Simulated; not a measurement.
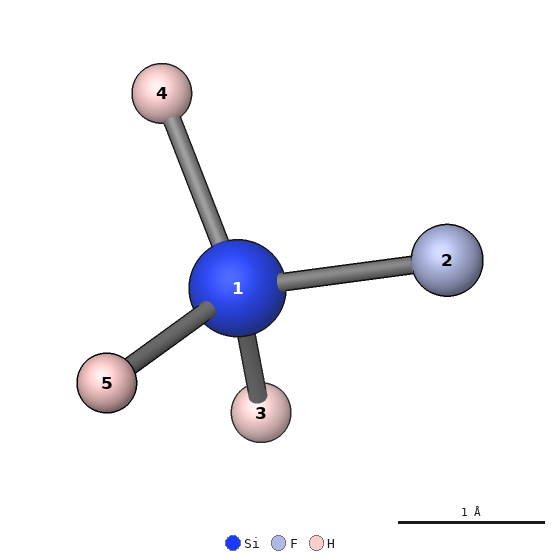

The computed structure is the end point of a PBE0-D4/def2-TZVP optimisation. No frequency run is at hand to confirm it as a minimum.

Give these bond angles: F2–Si1–H3, H3–Si1–H4.

| angle | degrees |
| --- | --- |
| F2–Si1–H3 | 108.3 |
| H3–Si1–H4 | 110.6 |

Timing: the PBE0-D4/def2-TZVP relaxation behind this (5 atoms in its input) took 1.5 s of wall time on 4 threads of Intel Xeon Platinum 8488C. The host was shared, and the program was a development build.
